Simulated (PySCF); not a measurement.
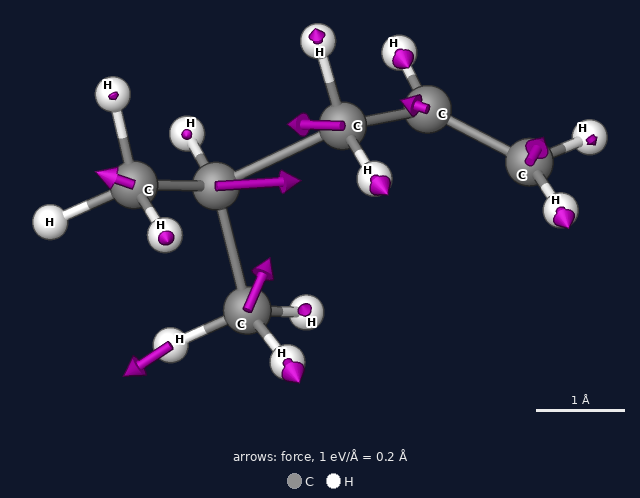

Starting geometry of C6H12 with the computed forces as purple arrows. A ball-and-stick model, seen from a free direction.

The start comes from MMFF94s. Its atoms were then displaced at random by about 0.03 Å.

Computed with PBE0-D3(BJ)/def2-SVP geometry optimisation, gas phase (PySCF 2.14.0, density-fitted response routines). 

Question: What follows when this structure is relaxed?

Answer: It isn't relaxed: the largest force vector, on a C atom, is 5.25 eV/Å. The final displacements follow the starting forces only in part (cosine between the two patterns 0.59). An H atom moves most after the best rigid fit: 0.10 Å. Largest moves by element: H 0.10 Å, C 0.10 Å. Near-neighbour distances that change, for instance: C–C 1.681 → 1.536 Å, C–C 1.442 → 1.523 Å, C–H 1.023 → 1.101 Å, C–H 1.044 → 1.103 Å. Among the angles between lasting bonds that change: C–C–H 115.7° → 121.7°, C–C–C 105.8° → 111.6°, C–C–H 105.5° → 111.2°. After 7 geometry steps the energy has fallen by 0.872 eV. The run took 79 s on 1 thread of Intel(R) Xeon(R) Platinum 8259CL CPU @ 2.50GHz, on a shared host.
